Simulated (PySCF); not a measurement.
```yaml
atoms:
  - { symbol: C, position_ang: [2.3630, -0.2840, -0.0195] }
  - { symbol: C, position_ang: [1.2804, 0.2192, 0.0723] }
  - { symbol: C, position_ang: [-0.0329, 0.8031, 0.1777] }
  - { symbol: Si, position_ang: [-1.4068, -0.4889, -0.1401] }
  - { symbol: H, position_ang: [3.3181, -0.7099, -0.0968] }
  - { symbol: H, position_ang: [-0.1484, 1.2351, 1.1749] }
  - { symbol: H, position_ang: [-0.1139, 1.6209, -0.5427] }
  - { symbol: H, position_ang: [-2.6946, 0.1987, -0.0109] }
  - { symbol: H, position_ang: [-1.2542, -1.0314, -1.4900] }
  - { symbol: H, position_ang: [-1.3018, -1.5581, 0.8527] }
```

Geometry: GFN2-xTB.

All numbers below come from PySCF 2.14.0, PBE0/pcSseg-1, SCF density, gas phase, non-relativistic.

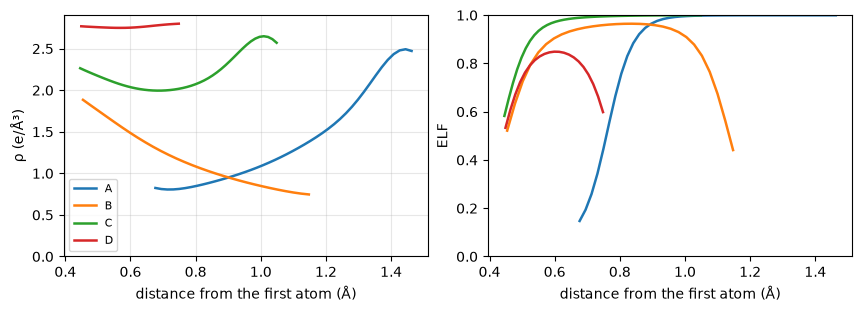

C3H6Si (SMILES C#CC[SiH3]). Electron density and ELF along straight lines between neighbouring atoms. The curves leave out the atomic cores.

Question: Which curve belongs to which contact (C–C, C–H, C–Si and Si–H)? The first atom named is at distance zero.

Answer: Curve A: Si–H (1.46 Å): ρ at the midpoint is about 0.81 e/Å³; the ELF climbs to about 1 towards the hydrogen, as it does in any bond to H. Curve B: C–Si (1.91 Å): ρ is about 0.89 e/Å³ halfway; the ELF peaks at about 0.95 between the atoms; a covalent bond. Curve C: C–H (1.05 Å): ρ at the midpoint is about 2.1 e/Å³; the ELF climbs to about 1 towards the hydrogen (an ordinary covalent bond to hydrogen). Curve D: C–C (1.20 Å): ρ at the midpoint is about 2.8 e/Å³; the ELF peaks at about 0.85 between the atoms (a multiple bond).

Cost: the PBE0/pcSseg-1 NMR shielding run behind this (10 atoms in its input) took 24 s of wall time on one thread (processor not recorded).
